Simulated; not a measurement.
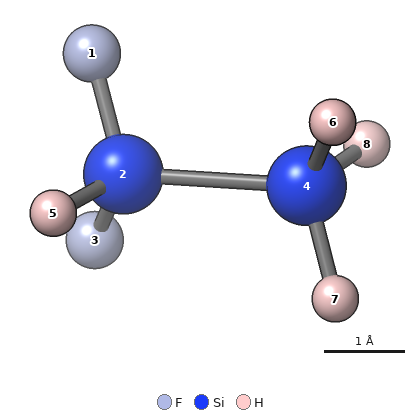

Fig. 1: The starting structure (ball-and-stick view, seen at a tilt; atoms are numbered from 1 in the order of the input). Bond lengths as drawn: F–Si 1.59 Å, H–Si 1.48 to 1.49 Å and Si–Si 2.34 Å.

**Run report: Si2H4F2, geometry relaxation**

System: Si2H4F2.
Method: HF/STO-3G, RHF.

The geometry comes from this level: PBE0-D4/def2-TZVP. Figures and captions count atoms from 1; the log counts them from 0 in places.

Input file:
```yaml
crystal:
  periodic: [false, false, false]
  atoms:
    - symbol: F
      position_ang: [0.971900, -1.046400, 1.729500]
    - symbol: Si
      position_ang: [1.061800, -0.320500, 0.314000]
    - symbol: F
      position_ang: [1.618700, -1.392500, -0.725000]
    - symbol: Si
      position_ang: [-1.075200, 0.372800, -0.346900]
    - symbol: H
      position_ang: [2.081000, 0.748800, 0.431800]
    - symbol: H
      position_ang: [-1.595200, 1.352300, 0.642900]
    - symbol: H
      position_ang: [-0.983200, 1.025300, -1.679300]
    - symbol: H
      position_ang: [-1.987700, -0.796800, -0.422700]
basis:
  gaussian: {orbitals: STO-3G}
output: {orbitals: {seedname: orbitals}}
hamiltonian: {xc: hf}
relax: {f_tol: 0.002}
```

Run on 1 thread of Arm Neoverse V1, 24 GiB of memory available, shared host.

Launch command:
```bash
dft run job.yaml --threads 1 --pin off --max-ram 3480MiB --events-out events.jsonl --progress --plain --runs-dir runs
```

The program's output:
```
The last accepted step is kept in runs//last_step.txt (removed where the run ends without a failure and the disk answers)
Functional definition: HF
  name "HF"
  exchange = exact_x
  correlation = 0
433 factors; integrals over basis functions are off by at most 7.6e-6 eV
mean field evaluation 1: about -20940.5401 eV, gradient 2.4e1 eV
mean field evaluation 2: about -20940.5943 eV, gradient 2.4e1 eV
mean field evaluation 4: about -20943.2329 eV, gradient 1.4e0 eV
mean field evaluation 8: about -20943.2460 eV, gradient 1.8e-5 eV
mean field -20943.24598471 eV, -769.6500940959 hartree, gradient 2.4e-5 eV, S^2 0.000000; 0 other end points of the search recorded, 0 dependent functions left out
the calculation of the forces begins
reference -20943.24598471 eV, -769.6500940959 hartree; 25, 25 occupied and 7, 7 virtual orbitals, 433 factors
relax step   1: F+E_penalty+E_count = -20943.24598471 eV  Δ(F+E_penalty+E_count) = +0.000e0 eV  max|allowed force component| = 2.523e0 eV/Å  Δτ_max = 0.0000 Å  (19 SCF iters, accepted)
these checks for a lower state are left out or cut short: starts, cluster_reference, orbital_swaps, neighbouring_geometries, increment
433 factors; integrals over basis functions are off by at most 1.0e-5 eV
mean field evaluation 16: about -20943.4969 eV, gradient 8.5e-6 eV
mean field -20943.49691625 eV, -769.6593156601 hartree, gradient 8.5e-6 eV, S^2 0.000000; 0 other end points of the search recorded, 0 dependent functions left out
the calculation of the forces begins
reference -20943.49691625 eV, -769.6593156601 hartree; 25, 25 occupied and 7, 7 virtual orbitals, 433 factors
relax step   2: F+E_penalty+E_count = -20943.49691625 eV  Δ(F+E_penalty+E_count) = -2.509e-1 eV  max|allowed force component| = 1.173e0 eV/Å  Δτ_max = 0.1943 Å  (27 SCF iters, accepted)
these checks for a lower state are left out or cut short: starts, cluster_reference, orbital_swaps, neighbouring_geometries, increment
433 factors; integrals over basis functions are off by at most 8.2e-6 eV
mean field -20943.55651643 eV, -769.6615059265 hartree, gradient 8.3e-6 eV, S^2 0.000000; 0 other end points of the search recorded, 0 dependent functions left out
the calculation of the forces begins
reference -20943.55651643 eV, -769.6615059265 hartree; 25, 25 occupied and 7, 7 virtual orbitals, 433 factors
relax step   3: F+E_penalty+E_count = -20943.55651643 eV  Δ(F+E_penalty+E_count) = -5.960e-2 eV  max|allowed force component| = 2.265e-1 eV/Å  Δτ_max = 0.0782 Å  (28 SCF iters, accepted)
these checks for a lower state are left out or cut short: starts, cluster_reference, orbital_swaps, neighbouring_geometries, increment
433 factors; integrals over basis functions are off by at most 8.3e-6 eV
mean field evaluation 32: about -20943.5641 eV, gradient 7.6e-6 eV
mean field -20943.56405498 eV, -769.6617829629 hartree, gradient 7.6e-6 eV, S^2 0.000000; 0 other end points of the search recorded, 0 dependent functions left out
the calculation of the forces begins
reference -20943.56405498 eV, -769.6617829629 hartree; 25, 25 occupied and 7, 7 virtual orbitals, 433 factors
relax step   4: F+E_penalty+E_count = -20943.56405498 eV  Δ(F+E_penalty+E_count) = -7.539e-3 eV  max|allowed force component| = 8.413e-2 eV/Å  Δτ_max = 0.0250 Å  (23 SCF iters, accepted)
these checks for a lower state are left out or cut short: starts, cluster_reference, orbital_swaps, neighbouring_geometries, increment
433 factors; integrals over basis functions are off by at most 8.3e-6 eV
mean field -20943.56432221 eV, -769.6617927834 hartree, gradient 8.4e-6 eV, S^2 0.000000; 0 other end points of the search recorded, 0 dependent functions left out
the calculation of the forces begins
reference -20943.56432221 eV, -769.6617927834 hartree; 25, 25 occupied and 7, 7 virtual orbitals, 433 factors
relax step   5: F+E_penalty+E_count = -20943.56432221 eV  Δ(F+E_penalty+E_count) = -2.672e-4 eV  max|allowed force component| = 3.854e-2 eV/Å  Δτ_max = 0.0035 Å  (23 SCF iters, accepted)
these checks for a lower state are left out or cut short: starts, cluster_reference, orbital_swaps, neighbouring_geometries, increment
433 factors; integrals over basis functions are off by at most 8.2e-6 eV
mean field -20943.56452112 eV, -769.6618000932 hartree, gradient 8.4e-6 eV, S^2 0.000000; 0 other end points of the search recorded, 0 dependent functions left out
the calculation of the forces begins
reference -20943.56452112 eV, -769.6618000932 hartree; 25, 25 occupied and 7, 7 virtual orbitals, 433 factors
relax step   6: F+E_penalty+E_count = -20943.56452112 eV  Δ(F+E_penalty+E_count) = -1.989e-4 eV  max|allowed force component| = 1.856e-3 eV/Å  Δτ_max = 0.0049 Å  (23 SCF iters, accepted)
```

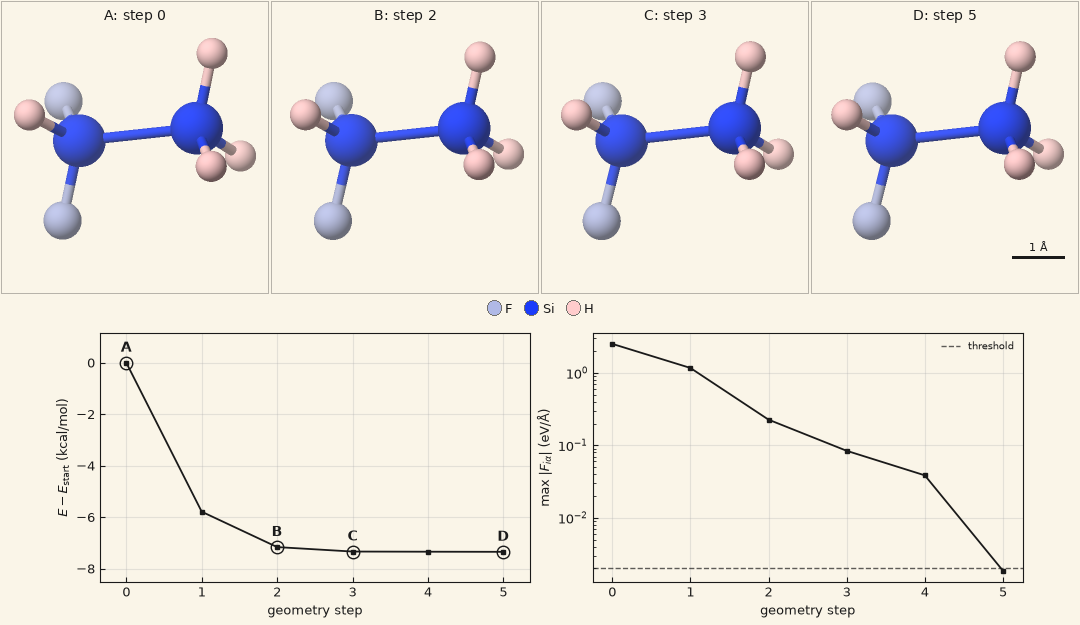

Fig. 2: Frames of the relaxation (ball-and-stick view, seen at a tilt) above the curves, on which the letters mark them (the first geometry is step 0 here and step 1 in the log).

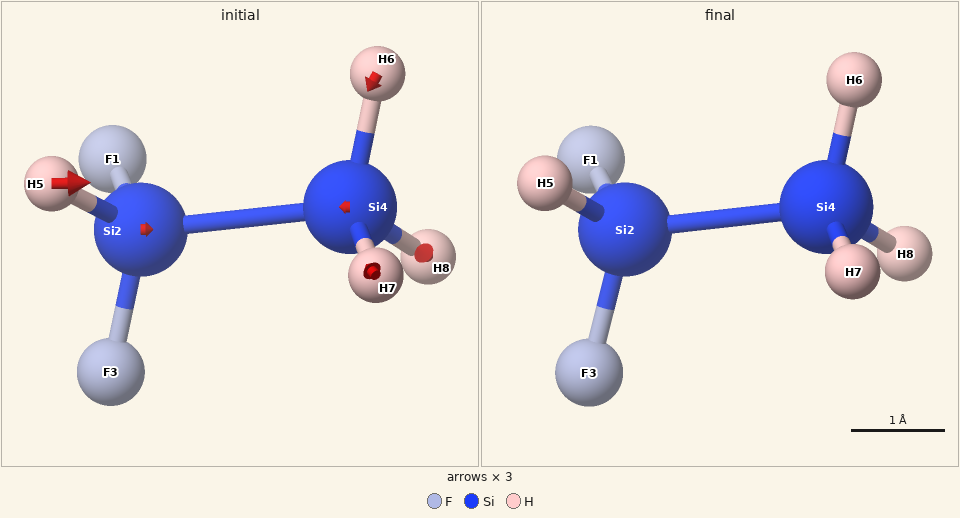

Fig. 3: Before (left) and after (right) the relaxation, at one scale (ball-and-stick view, seen at a tilt). The red arrows give the displacements, magnified 3 times. The largest move after the best rigid fit is that of H5, 0.14 Å. Largest moves by element: H 0.14 Å, Si 0.05 Å, F 0.02 Å. Among the contacts that change: Si2–Si4 2.342 → 2.257 Å, Si4–H6 1.486 → 1.423 Å, Si2–H5 1.482 → 1.427 Å, F1–Si2 1.593 → 1.619 Å. Among the angles that change: Si4–Si2–H5 115.9° → 112.3°, F1–Si2–Si4 109.5° → 112.0°, F1–Si2–F3 107.0° → 104.6°. Over 5 geometry steps the energy falls by 7.35 kcal/mol. The largest force component goes from 2.5 to 0.0019 eV/Å. (Atoms are counted from 1 in the order of the input.)

```
433 factors; integrals over basis functions are off by at most 8.2e-6 eV
mean field -20943.56452112 eV, -769.6618000932 hartree, gradient 8.5e-6 eV, S^2 0.000000; 1 other end points of the search recorded, 0 dependent functions left out
the calculation of the forces begins
reference -20943.56452112 eV, -769.6618000932 hartree; 25, 25 occupied and 7, 7 virtual orbitals, 433 factors
Total energy: -20943.56452112 eV, -769.6618000932 hartree
Atom 0 at     0.987757    -1.064178     1.736147 Å, force    -0.000523    -0.001409     0.001795 eV/Å
Atom 1 at     1.017517    -0.314228     0.301429 Å, force     0.000854     0.000786     0.000109 eV/Å
Atom 2 at     1.634530    -1.410221    -0.718286 Å, force     0.000318    -0.001856    -0.001390 eV/Å
Atom 3 at    -1.036093     0.371593    -0.336414 Å, force     0.000929     0.000348     0.000192 eV/Å
Atom 4 at     1.944955     0.766997     0.393381 Å, force    -0.000119     0.001843    -0.000285 eV/Å
Atom 5 at    -1.547939     1.312635     0.600002 Å, force    -0.000411     0.000396    -0.000192 eV/Å
Atom 6 at    -0.965375     1.001361    -1.610310 Å, force    -0.000424     0.000400    -0.000141 eV/Å
Atom 7 at    -1.943250    -0.720959    -0.421650 Å, force    -0.000624    -0.000507    -0.000088 eV/Å
Dipole moment:    -0.142275     0.271086    -0.075710 e Å
```

Trajectory as extended XYZ (Å, eV, eV/Å), 6 frames, from step=1 to step=6:
```
8
Properties=species:S:1:pos:R:3:forces:R:3 step=1 energy=-20943.24599
F     0.9719   -1.0464    1.7295    0.0713  -0.5829   0.8675
Si    1.0618   -0.3205    0.3140   -0.7960   2.5228  -0.5678
F     1.6187   -1.3925   -0.7250    0.4413  -0.7795  -0.5381
Si   -1.0752    0.3728   -0.3469    0.1788   0.2319   0.0147
H     2.0810    0.7488    0.4318   -1.0757  -0.9229  -0.1533
H    -1.5952    1.3523    0.6429    0.4664  -1.1148  -1.1944
H    -0.9832    1.0253   -1.6793   -0.2469  -0.7336   1.5124
H    -1.9877   -0.7968   -0.4227    0.9608   1.3791   0.0591
8
Properties=species:S:1:pos:R:3:forces:R:3 step=2 energy=-20943.49692
F     1.0102   -1.0677    1.7453   -0.1415  -0.2964   0.2807
Si    0.9976   -0.3573    0.3022    0.8918   0.9900   0.0945
F     1.6584   -1.4145   -0.7141   -0.0086  -0.3669  -0.2255
Si   -0.9984    0.3897   -0.3290   -1.1727  -0.1441  -0.2888
H     1.8935    0.7564    0.3813    0.0423  -0.1383   0.0306
H    -1.5700    1.3212    0.5775    0.2130   0.0581   0.2129
H    -0.9949    1.0139   -1.6044    0.2927   0.0155  -0.0900
H    -1.9042   -0.6988   -0.4145   -0.1171  -0.1179  -0.0143
8
Properties=species:S:1:pos:R:3:forces:R:3 step=3 energy=-20943.55652
F     0.9635   -1.0501    1.7330    0.0989  -0.0803   0.0899
Si    1.0237   -0.3020    0.3013    0.0097  -0.0258   0.0056
F     1.6128   -1.3976   -0.7311    0.1242  -0.0935  -0.0060
Si   -1.0274    0.3608   -0.3326   -0.1742   0.2265  -0.0777
H     1.9689    0.7655    0.3999   -0.0719  -0.0202  -0.0161
H    -1.5430    1.2983    0.6027   -0.0154   0.0592   0.0186
H    -0.9608    0.9872   -1.6065   -0.0003   0.0512  -0.0384
H    -1.9456   -0.7191   -0.4225    0.0291  -0.1172   0.0242
8
Properties=species:S:1:pos:R:3:forces:R:3 step=4 energy=-20943.56405
F     0.9856   -1.0595    1.7400    0.0069  -0.0389  -0.0203
Si    1.0183   -0.3164    0.3019    0.0023   0.0841  -0.0114
F     1.6348   -1.4069   -0.7238   -0.0065  -0.0316   0.0305
Si   -1.0360    0.3716   -0.3364   -0.0023   0.0043  -0.0012
H     1.9499    0.7622    0.3954   -0.0267  -0.0038  -0.0065
H    -1.5503    1.3126    0.5997    0.0132  -0.0124  -0.0097
H    -0.9676    1.0013   -1.6112    0.0060  -0.0086   0.0177
H    -1.9426   -0.7218   -0.4214    0.0071   0.0069   0.0009
8
Properties=species:S:1:pos:R:3:forces:R:3 step=5 energy=-20943.56432
F     0.9854   -1.0608    1.7388    0.0081  -0.0243  -0.0191
Si    1.0177   -0.3155    0.3017   -0.0025   0.0385  -0.0061
F     1.6340   -1.4078   -0.7225   -0.0038  -0.0179   0.0262
Si   -1.0358    0.3716   -0.3363    0.0050  -0.0048   0.0020
H     1.9472    0.7641    0.3944   -0.0065   0.0058  -0.0025
H    -1.5485    1.3122    0.6000    0.0010   0.0009   0.0002
H    -0.9659    1.0010   -1.6105    0.0010   0.0009   0.0001
H    -1.9421   -0.7218   -0.4212   -0.0023   0.0009  -0.0007
8
Properties=species:S:1:pos:R:3:forces:R:3 step=6 energy=-20943.56452
F     0.9878   -1.0642    1.7361   -0.0005  -0.0014   0.0018
Si    1.0175   -0.3142    0.3014    0.0009   0.0008   0.0001
F     1.6345   -1.4102   -0.7183    0.0003  -0.0019  -0.0014
Si   -1.0361    0.3716   -0.3364    0.0009   0.0003   0.0002
H     1.9450    0.7670    0.3934   -0.0001   0.0018  -0.0003
H    -1.5479    1.3126    0.6000   -0.0004   0.0004  -0.0002
H    -0.9654    1.0014   -1.6103   -0.0004   0.0004  -0.0001
H    -1.9432   -0.7210   -0.4217   -0.0006  -0.0005  -0.0001
```

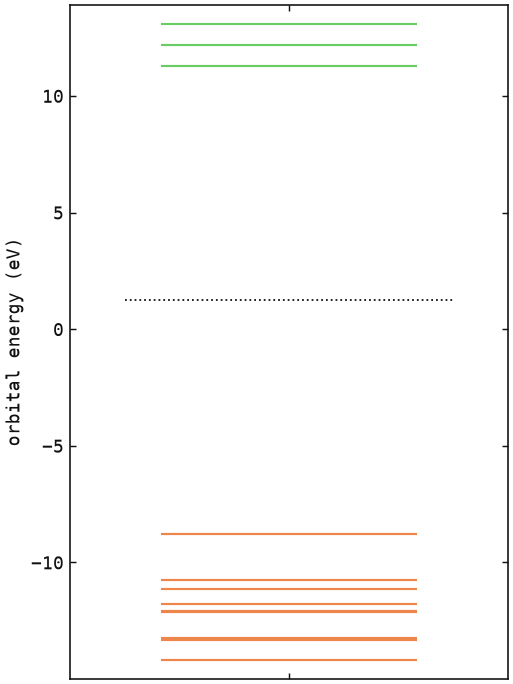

Fig. 4: Orbital energies near the frontier; the dotted line parts filled from empty levels, and levels within 0.02 eV of each other stand side by side. Highest filled −8.79 eV, lowest empty 11.27 eV, 20.06 eV apart.

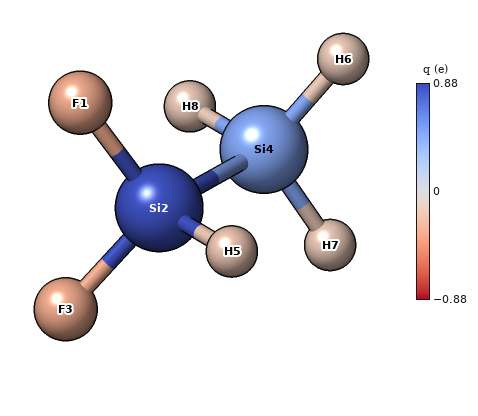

Fig. 5: Mulliken charges, as the colour of each atom (ball-and-stick view, seen at a tilt; atoms are numbered from 1 in the order of the input; Mulliken charges depend strongly on the basis). By element: F −0.34, Si +0.46 to +0.84 and H −0.18 to −0.15 e.

Key numbers:

| quantity | value |
| --- | --- |
| outcome | converged |
| total energy | −769.661800 hartree |
| basis functions | 32 |
| largest force | 0.002 eV/Å |
| SCF solution under orbital rotations | stable |
| HOMO | −8.79 eV |
| LUMO | 11.27 eV |
| dipole moment | 1.51 D |
| wall time | 3.9 s |
| peak memory | 0.089 GiB |
